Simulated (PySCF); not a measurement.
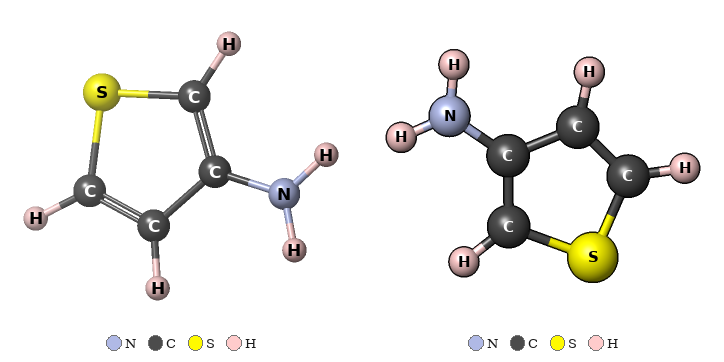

Both panels show the same species.

What is the molecular formula?

Answer. C₄H₅NS, 11 atoms: 4 carbon, 5 hydrogen, 1 nitrogen and 1 sulfur.

Count the bonded pairs by element.

Answer. 3 C–C, 3 C–H, 2 C–S, 2 N–H, 1 C–N.

The parts below concern this one geometry. Atoms keep their numbers from picture to picture. Computed geometry: PBE0-D3(BJ)/def2-SVP optimisation. No frequency run is at hand to confirm it as a minimum.

Symmetry

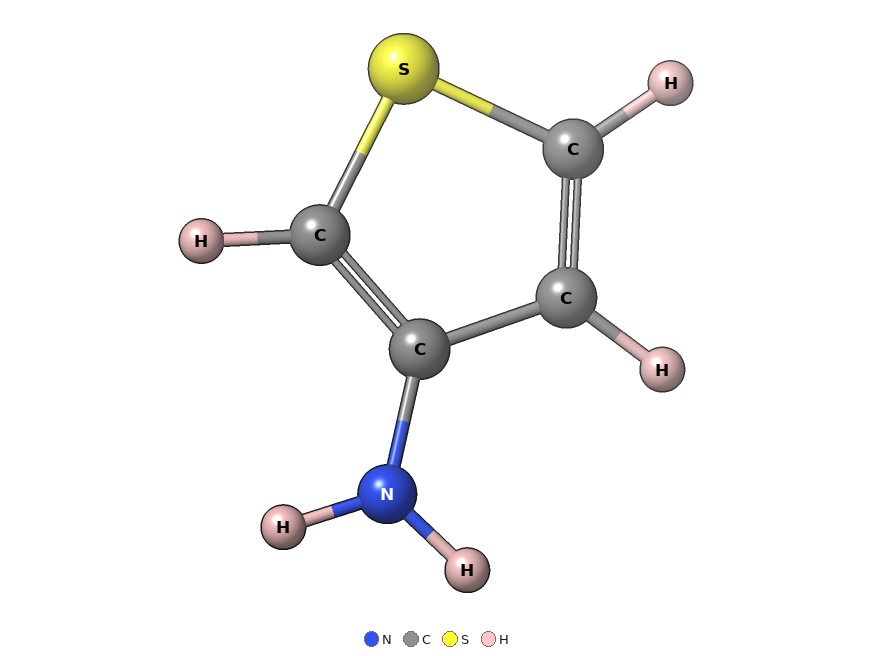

All atoms lie in one plane, which faces the viewer. No frequency run is at hand to confirm it as a minimum.

List the symmetry elements and name the point group.

Answer. It has 1 mirror plane, so the point group is Cs. The group has 2 operations. The geometry is achiral, and symmetry allows a dipole moment.

Quadrupole coupling

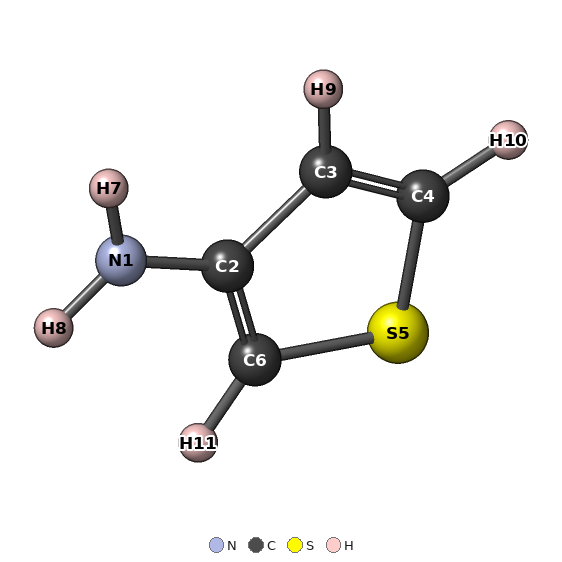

No frequency run is at hand to confirm it as a minimum. Electric field gradients from the ground-state density, PBE0/def2-TZVP (PySCF 2.14.0), non-relativistic apart from any core potentials.

Give the largest field-gradient component, the quadrupole coupling constant and the asymmetry for 14N at N1 (Q = 20.44 mb), 33S at S5 (Q = −67.81 mb), 2H at H7 (Q = 2.86 mb), 2H at H8 (Q = 2.86 mb), 2H at H9 (Q = 2.86 mb), 2H at H10 (Q = 2.86 mb).

| atom | V_zz (a.u.) | e²qQ/h (MHz) | η |
| --- | --- | --- | --- |
| N1 | −1.173 | −5.64 | 0.08 |
| S5 | 1.889 | −30.1 | 0.60 |
| H7 | 0.421 | 0.283 | 0.20 |
| H8 | 0.420 | 0.282 | 0.20 |
| H9 | 0.299 | 0.201 | 0.08 |
| H10 | 0.301 | 0.202 | 0.07 |

NMR shielding

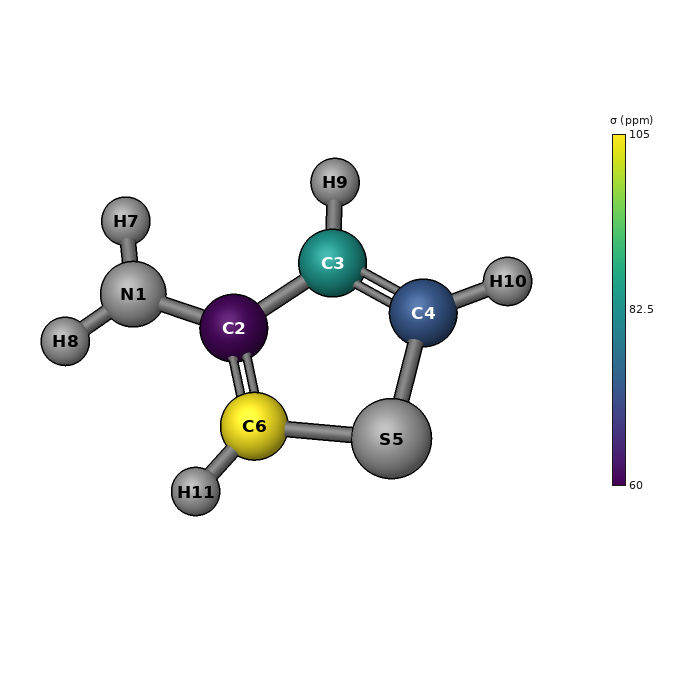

Atoms are coloured by their isotropic NMR shieldings (C only, the others grey). No frequency run is at hand to confirm it as a minimum. Properties computed with GIAO PBE0/6-31G* NMR shielding, non-relativistic, gas phase (PySCF 2.14.0).

List the isotropic NMR shieldings of the C atoms.

```
atom  σ (ppm)
  C2     60.8
  C3     83.5
  C4     72.4
  C6    104.7
```

Bond orders

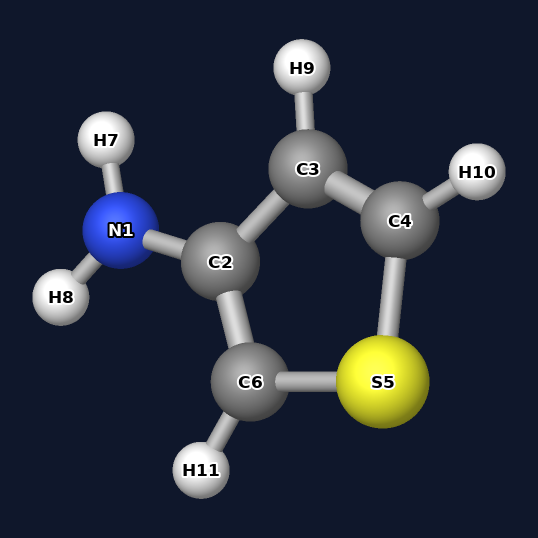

The thickness of each stick grows with its Mayer bond order. No frequency run is at hand to confirm it as a minimum. Level of theory: PBE0/STO-3G (PySCF 2.14.0).

Which bond has the highest Mayer bond order?

Answer. C3–C4, 1.64, at a length of 1.368 Å.

List the Mayer bond orders of N1–C2, N1–H7, N1–H8, C2–C3, C2–C6, C3–C4, C3–H9, C4–S5, C4–H10, S5–C6, C6–H11.

```
  bond  Mayer order  length (Å)
 N1–C2         1.11       1.371
 N1–H7         0.92       1.006
 N1–H8         0.92       1.006
 C2–C3         1.19       1.435
 C2–C6         1.53       1.381
 C3–C4         1.64       1.368
 C3–H9         0.96       1.092
 C4–S5         1.18       1.711
C4–H10         0.96       1.089
 S5–C6         1.12       1.724
C6–H11         0.96       1.088
```

Wall times with 11 atoms in the input: PBE0/STO-3G NMR shielding, 3 s; PBE0/6-31G* NMR shielding, 7.9 s; PBE0/def2-TZVP NMR shielding, 25 s; PBE0-D3(BJ)/def2-SVP geometry optimisation, 26 s. They ran on one thread of Arm Neoverse V1. The times give a sense of scale, and aren't a controlled comparison. The hosts were shared with other jobs, which can slow a run.
